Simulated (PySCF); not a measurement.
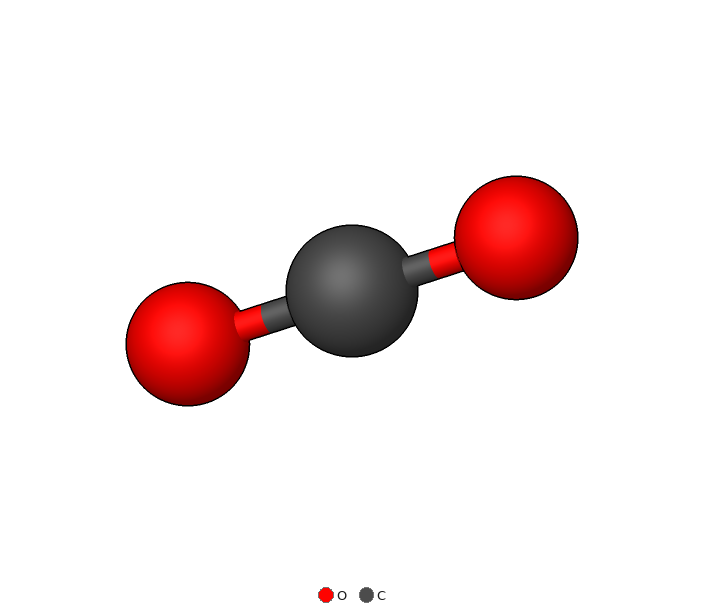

A ball-and-stick model of a molecule. Every bond is drawn as one stick, whatever its order.

The computed structure is the end point of a PBE0-D3(BJ)/def2-SVP optimisation. No frequency run is at hand to confirm it as a minimum.

**Give the formula.**

CO₂, 3 atoms: 1 carbon and 2 oxygen.

**Which point group does it belong to?**

D∞h.

**How many bonds of each kind are drawn?**

2 C–O.

**Give a SMILES string for it.**

O=C=O

The PBE0-D3(BJ)/def2-SVP geometry optimisation behind this (3 atoms in its input) took 6.1 s (wall time) on one thread (processor not recorded).
